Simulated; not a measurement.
**Run report: CH6FSSi (charge −1), geometry relaxation (part 2 of 2)**

The same run, continued: CH6FSSi, charge −1; RKS PBE0-D4/def2-TZVPD. The geometry is a transition state displaced along its imaginary mode. The reaction was set up to form C2–S4 and to break F1–C2 (atoms counted from 1 in the order of the input); sticks are drawn by distance alone.

Geometry of the input (Å):
```
F  -0.6877  -1.4671  -1.5412
C  -0.7179  -0.6768  -0.3084
Si 0.9392  0.2484  -0.5488
S  -1.1390  0.7426  2.2588
H  -0.7990  -1.4133  0.5837
H  -1.6969  -0.0626  -0.3164
H  0.7318  0.8751  -1.8910
H  1.5022  1.2067  0.3523
H  1.8850  -0.9007  -0.7242
H  -0.0179  1.4477  2.1353
```

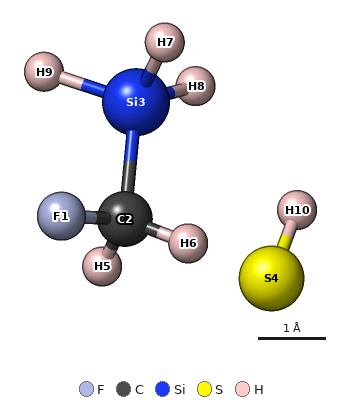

The geometry at step 11 of the log (ball-and-stick view, seen at a tilt; atoms are numbered from 1 in the order of the input).

## Log, continued
```
relax step  47: F+E_penalty+E_count = -22557.00576542 eV  Δ(F+E_penalty+E_count) = -2.467e-4 eV  max|allowed force component| = 2.106e-2 eV/Å  Δτ_max = 0.0297 Å  (31 SCF iters, accepted)
relax step  48: F+E_penalty+E_count = -22557.00584386 eV  Δ(F+E_penalty+E_count) = -7.845e-5 eV  max|allowed force component| = 2.903e-2 eV/Å  Δτ_max = 0.0278 Å  (32 SCF iters, accepted)
relax step  49: F+E_penalty+E_count = -22557.00587157 eV  Δ(F+E_penalty+E_count) = -2.770e-5 eV  max|allowed force component| = 1.865e-2 eV/Å  Δτ_max = 0.0073 Å  (32 SCF iters, accepted)
relax step  50: F+E_penalty+E_count = -22557.00587457 eV  Δ(F+E_penalty+E_count) = -3.003e-6 eV  max|allowed force component| = 1.088e-2 eV/Å  Δτ_max = 0.0039 Å  (32 SCF iters, accepted)
relax step  51: F+E_penalty+E_count = -22557.00588793 eV  Δ(F+E_penalty+E_count) = -1.337e-5 eV  max|allowed force component| = 5.712e-3 eV/Å  Δτ_max = 0.0027 Å  (33 SCF iters, accepted)
the calculation of the forces begins
reference -22556.80666043 eV, -828.9473552182 hartree; 26, 26 occupied and 194, 194 virtual orbitals, 1288 factors
relax step  52: F+E_penalty+E_count = -22557.00588976 eV  Δ(F+E_penalty+E_count) = -1.826e-6 eV  max|allowed force component| = 1.969e-3 eV/Å  Δτ_max = 0.0016 Å  (33 SCF iters, accepted)
1288 factors; their error is unknown
mean field evaluation 384: about -22556.7769 eV, gradient 6.4e-2 eV
mean field -22556.80660871 eV, -828.9473533175 hartree, gradient 5.6e-5 eV, S^2 0.000000; 1 other end points of the search recorded, 0 dependent functions left out
the calculation of the forces begins
reference -22556.80666043 eV, -828.9473552182 hartree; 26, 26 occupied and 194, 194 virtual orbitals, 1288 factors
Total energy: -22557.00594148 eV, -828.9546786617 hartree
Atom 0 at    -0.563109    -2.062669    -1.042682 Å, force     0.000027    -0.000800     0.000558 eV/Å
Atom 1 at    -0.682795    -0.880154    -0.273610 Å, force    -0.000119     0.000113     0.000602 eV/Å
Atom 2 at     0.790122     0.323767    -0.453016 Å, force    -0.001512     0.000944    -0.001491 eV/Å
Atom 3 at    -0.685951     1.721520     1.284166 Å, force     0.000170     0.000453    -0.000271 eV/Å
Atom 4 at    -0.800693    -1.180877     0.770437 Å, force    -0.000015    -0.001969     0.000251 eV/Å
Atom 5 at    -1.608543    -0.383347    -0.573276 Å, force     0.001459     0.001161    -0.000263 eV/Å
Atom 6 at     0.606733     1.582096    -1.235746 Å, force     0.000708     0.000621    -0.000192 eV/Å
Atom 7 at     1.820423     0.356554     0.625631 Å, force    -0.000508    -0.000440     0.000273 eV/Å
Atom 8 at     1.578406    -0.485113    -1.502000 Å, force    -0.000146     0.000062     0.000144 eV/Å
Atom 9 at    -0.454694     1.008221     2.400197 Å, force    -0.000064    -0.000145     0.000390 eV/Å
Dipole moment:    -0.057186    -0.573089    -0.161176 e Å
```

## Trajectory as extended XYZ (Å, eV, eV/Å), 11 of the 52 frames kept, from step=1 to step=52
```
10
Properties=species:S:1:pos:R:3:forces:R:3 step=1 energy=-22556.34682
F    -0.6877   -1.4671   -1.5412   -0.2515   0.0145   0.3185
C    -0.7179   -0.6768   -0.3084   -1.4325  -0.5082   0.7716
Si    0.9392    0.2484   -0.5488   -1.2903  -1.2417  -0.5434
S    -1.1390    0.7426    2.2588   -0.2252   0.0161   0.2690
H    -0.7990   -1.4133    0.5837    0.3353   1.3270  -1.5779
H    -1.6969   -0.0626   -0.3164    1.8079  -0.8850  -0.0316
H     0.7318    0.8751   -1.8910    0.2392   0.1323   0.0337
H     1.5022    1.2067    0.3523    0.3620   0.6817   0.6789
H     1.8850   -0.9007   -0.7242    0.1821   0.2191   0.0060
H    -0.0179    1.4477    2.1353    0.2730   0.2443   0.0753
10
Properties=species:S:1:pos:R:3:forces:R:3 step=6 energy=-22556.71787
F    -0.8939   -1.6265   -1.5653   -0.0046   0.0097   0.0206
C    -0.7210   -0.7726   -0.4453    0.0881   0.0650   0.0113
Si    0.9167    0.1549   -0.6648   -0.0564  -0.0154   0.0272
S    -1.1067    0.8656    2.4007    0.0544   0.0147  -0.0359
H    -0.7224   -1.3754    0.4629   -0.0228  -0.0019   0.0009
H    -1.5667   -0.0872   -0.3884   -0.0129  -0.0148   0.0098
H     0.8472    0.8831   -1.9711    0.0154  -0.0171  -0.0070
H     1.3332    1.1151    0.3780   -0.0194  -0.0081   0.0084
H     1.9958   -0.8722   -0.8133    0.0002   0.0067  -0.0228
H    -0.0822    1.7152    2.6066   -0.0420  -0.0387  -0.0125
10
Properties=species:S:1:pos:R:3:forces:R:3 step=11 energy=-22556.72067
F    -0.8758   -1.6381   -1.5471   -0.0040  -0.0037  -0.0035
C    -0.7223   -0.7731   -0.4312    0.0129   0.0167   0.0084
Si    0.9063    0.1644   -0.6425    0.0100  -0.0151   0.0049
S    -1.0982    0.8718    2.3222   -0.0031   0.0034  -0.0029
H    -0.7354   -1.3689    0.4813    0.0027  -0.0028  -0.0046
H    -1.5738   -0.0943   -0.3933   -0.0182  -0.0053   0.0011
H     0.8298    0.9101   -1.9384   -0.0024   0.0046  -0.0028
H     1.3478    1.1035    0.4081    0.0008  -0.0041   0.0015
H     1.9811   -0.8625   -0.8324    0.0005   0.0055  -0.0018
H    -0.0594    1.6871    2.5733    0.0008   0.0007  -0.0004
10
Properties=species:S:1:pos:R:3:forces:R:3 step=16 energy=-22556.73107
F    -0.8290   -1.7058   -1.5028   -0.0170  -0.0105   0.0270
C    -0.7052   -0.8096   -0.4076    0.0134   0.0314   0.0017
Si    0.9038    0.1591   -0.6236    0.1323   0.0676   0.0084
S    -1.1725    1.0238    2.1789    0.1385   0.1009   0.0209
H    -0.7264   -1.3770    0.5233   -0.0032  -0.0123  -0.0298
H    -1.5623   -0.1370   -0.4070   -0.0299  -0.0414   0.0048
H     0.7506    1.0691   -1.8077    0.0103  -0.0457   0.0953
H     1.4627    0.9390    0.5093   -0.0380  -0.1000  -0.0928
H     1.9436   -0.8560   -1.0274   -0.0723   0.0884   0.0153
H    -0.0654    1.6943    2.5647   -0.1340  -0.0782  -0.0508
10
Properties=species:S:1:pos:R:3:forces:R:3 step=21 energy=-22556.84860
F    -0.7507   -1.7967   -1.4804   -0.0328  -0.0218   0.1033
C    -0.7021   -0.9052   -0.3716    0.0261  -0.0992  -0.1426
Si    0.8509    0.1706   -0.4860    0.1088   0.3785   0.1066
S    -1.1187    1.2938    1.7628    0.3113   0.1196   0.0134
H    -0.7304   -1.4963    0.5435   -0.0077  -0.0257   0.0353
H    -1.5944   -0.2820   -0.4011   -0.0163  -0.0210  -0.0277
H     0.6056    1.3593   -1.3765    0.0655  -0.1896   0.1933
H     1.6407    0.5708    0.7218   -0.1051  -0.1704  -0.2176
H     1.8127   -0.7115   -1.2756   -0.1200   0.1330   0.0570
H    -0.0139    1.7970    2.3631   -0.2295  -0.1034  -0.1210
10
Properties=species:S:1:pos:R:3:forces:R:3 step=27 energy=-22556.97846 accepted=F
F    -0.6136   -1.9987   -1.3059    0.0210   0.0268   0.0946
C    -0.7068   -0.9528   -0.3587   -0.1437   0.1252  -0.1451
Si    0.7380    0.2737   -0.3819    0.2342  -0.0286   0.0430
S    -0.9462    1.4522    1.4194    0.0852   0.0160   0.0379
H    -0.8117   -1.3862    0.6349   -0.0314  -0.1075   0.0467
H    -1.6186   -0.3928   -0.5747   -0.1465  -0.0950   0.0032
H     0.5925    1.5442   -1.1408   -0.0417   0.0400  -0.0109
H     1.6686    0.3204    0.7804    0.0447   0.0329   0.0263
H     1.6358   -0.4949   -1.3641    0.0491   0.0099  -0.0357
H     0.0619    1.6348    2.2914   -0.0709  -0.0198  -0.0599
10
Properties=species:S:1:pos:R:3:forces:R:3 step=32 energy=-22556.98799
F    -0.6049   -1.9967   -1.2897    0.0055  -0.0041   0.0004
C    -0.7194   -0.9390   -0.3569   -0.0096  -0.0160  -0.0019
Si    0.7468    0.2829   -0.3826   -0.0086  -0.0021  -0.0193
S    -0.9201    1.4983    1.3878    0.0915   0.0105   0.0708
H    -0.8173   -1.3826    0.6369   -0.0025   0.0073   0.0024
H    -1.6550   -0.4166   -0.5730    0.0149   0.0054   0.0047
H     0.5904    1.5417   -1.1642    0.0022   0.0028   0.0021
H     1.6854    0.3508    0.7762   -0.0081   0.0048  -0.0002
H     1.6479   -0.4979   -1.3568   -0.0017   0.0022   0.0034
H     0.0461    1.5591    2.3225   -0.0837  -0.0108  -0.0625
10
Properties=species:S:1:pos:R:3:forces:R:3 step=37 energy=-22556.99273
F    -0.5915   -2.0219   -1.2190    0.0007  -0.0125  -0.0007
C    -0.7121   -0.9213   -0.3375    0.0093   0.0119   0.0040
Si    0.7564    0.2980   -0.4116   -0.0081  -0.0048   0.0279
S    -0.8643    1.5857    1.3347    0.1566  -0.0205   0.2132
H    -0.8198   -1.3171    0.6756   -0.0007   0.0045  -0.0082
H    -1.6438   -0.4059   -0.5831    0.0032  -0.0053   0.0004
H     0.5891    1.5435   -1.2127    0.0006  -0.0020  -0.0096
H     1.7049    0.3816    0.7376    0.0109  -0.0039  -0.0104
H     1.6417   -0.5037   -1.3834   -0.0056   0.0048  -0.0056
H    -0.0606    1.3611    2.3995   -0.1669   0.0277  -0.2111
10
Properties=species:S:1:pos:R:3:forces:R:3 step=42 energy=-22557.00361
F    -0.5608   -2.0606   -1.0787   -0.0060   0.0096  -0.0032
C    -0.6974   -0.8869   -0.2986   -0.0135  -0.0278   0.0628
Si    0.7755    0.3219   -0.4395   -0.0004   0.0115  -0.0327
S    -0.7454    1.6863    1.2975    0.0406  -0.0292   0.0657
H    -0.8243   -1.1977    0.7427   -0.0075  -0.0015  -0.0397
H    -1.6259   -0.3952   -0.6025    0.0461  -0.0017   0.0071
H     0.5972    1.5667   -1.2446    0.0004   0.0000   0.0172
H     1.7799    0.3784    0.6632   -0.0106   0.0006   0.0023
H     1.6031   -0.4915   -1.4547   -0.0095   0.0021  -0.0014
H    -0.3018    1.0786    2.4153   -0.0395   0.0364  -0.0781
10
Properties=species:S:1:pos:R:3:forces:R:3 step=47 energy=-22557.00577
F    -0.5640   -2.0606   -1.0543    0.0001  -0.0021   0.0034
C    -0.6860   -0.8829   -0.2784    0.0168   0.0147  -0.0032
Si    0.7869    0.3243   -0.4495   -0.0124  -0.0211   0.0030
S    -0.6976    1.7161    1.2849    0.0050  -0.0091   0.0178
H    -0.8054   -1.1891    0.7639    0.0008  -0.0030   0.0011
H    -1.6116   -0.3854   -0.5769   -0.0025   0.0030  -0.0006
H     0.6042    1.5779   -1.2395   -0.0012   0.0049   0.0026
H     1.8110    0.3631    0.6353   -0.0007  -0.0001  -0.0038
H     1.5838   -0.4872   -1.4902    0.0004   0.0023   0.0006
H    -0.4214    1.0239    2.4049   -0.0063   0.0104  -0.0210
10
Properties=species:S:1:pos:R:3:forces:R:3 step=52 energy=-22557.00589
F    -0.5631   -2.0627   -1.0427    0.0000  -0.0008   0.0006
C    -0.6828   -0.8802   -0.2736   -0.0001   0.0001   0.0006
Si    0.7901    0.3238   -0.4530   -0.0015   0.0009  -0.0015
S    -0.6860    1.7215    1.2842    0.0002   0.0005  -0.0003
H    -0.8007   -1.1809    0.7704    0.0000  -0.0020   0.0003
H    -1.6085   -0.3833   -0.5733    0.0015   0.0012  -0.0003
H     0.6067    1.5821   -1.2357    0.0007   0.0006  -0.0002
H     1.8204    0.3566    0.6256   -0.0005  -0.0004   0.0003
H     1.5784   -0.4851   -1.5020   -0.0001   0.0001   0.0001
H    -0.4547    1.0082    2.4002   -0.0001  -0.0001   0.0004
```

## Summary

```json
{"quantity": "outcome", "value": "converged"}
{"quantity": "total energy", "value": "−22557.0059 eV"}
{"quantity": "mean-field energy", "value": "−22556.8067 eV"}
{"quantity": "dispersion energy", "value": "−0.1993 eV"}
{"quantity": "SCF solution under orbital rotations", "value": "stable"}
{"quantity": "largest force (length of the vector) at the end", "value": "0.002 eV/Å"}
{"quantity": "hardware", "value": "8 threads of Intel Xeon, 31 GiB of memory available, shared host"}
{"quantity": "wall time", "value": "61 s (CPU time 6.7 min)"}
{"quantity": "peak memory", "value": "0.66 GiB"}
```
